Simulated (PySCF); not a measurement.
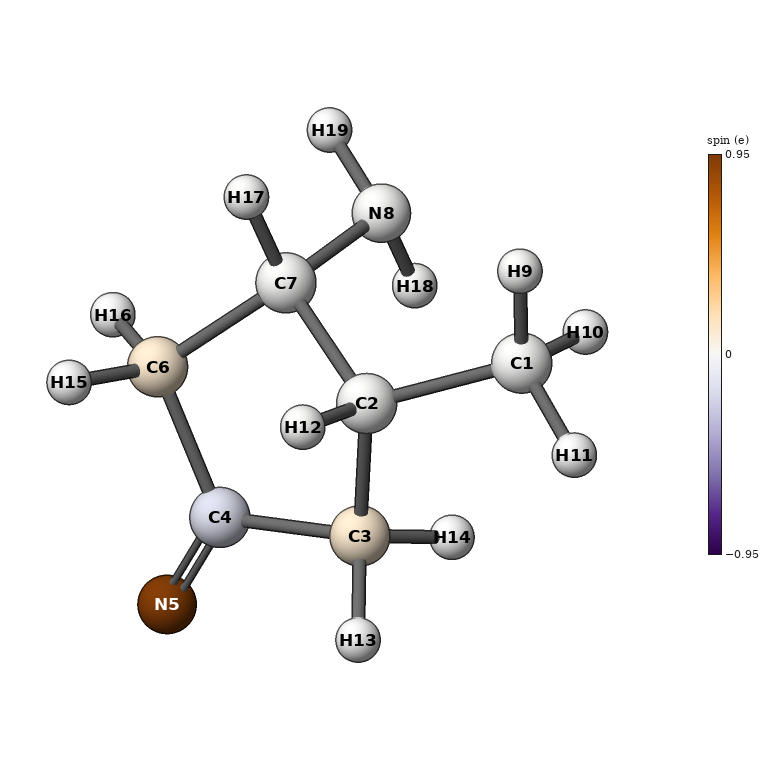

Atoms are coloured by their Mulliken spin populations. Charge 0, doublet. The geometry was computed by an optimisation with GFN2-xTB. No frequency run is at hand to confirm it as a minimum. Level of theory: UKS B3LYP, pcH-1 on C H N, non-relativistic (PySCF 2.14.0).

> Which atom carries the largest spin population?

N5 (0.93 e).

> Which atom has the lowest spin population?

C4 (−0.16 e); a negative value comes from spin polarisation.

List the Mulliken spin populations.

```tsv
atom	value (e)
C1	0.00
C2	0.00
C3	0.11
C4	−0.16
N5	0.93
C6	0.12
C7	0.00
N8	0.00
H9	0.00
H10	0.00
H11	0.00
H12	0.00
H13	0.00
H14	−0.01
H15	−0.01
H16	0.00
H17	0.01
H18	0.00
H19	0.00
```

Mulliken values depend strongly on the basis set.

The PySCF run behind this (19 atoms in its input) took 1.7 min of wall time on one thread of Arm Neoverse V1, with a peak memory of 0.97 GiB. The host was shared with other jobs.
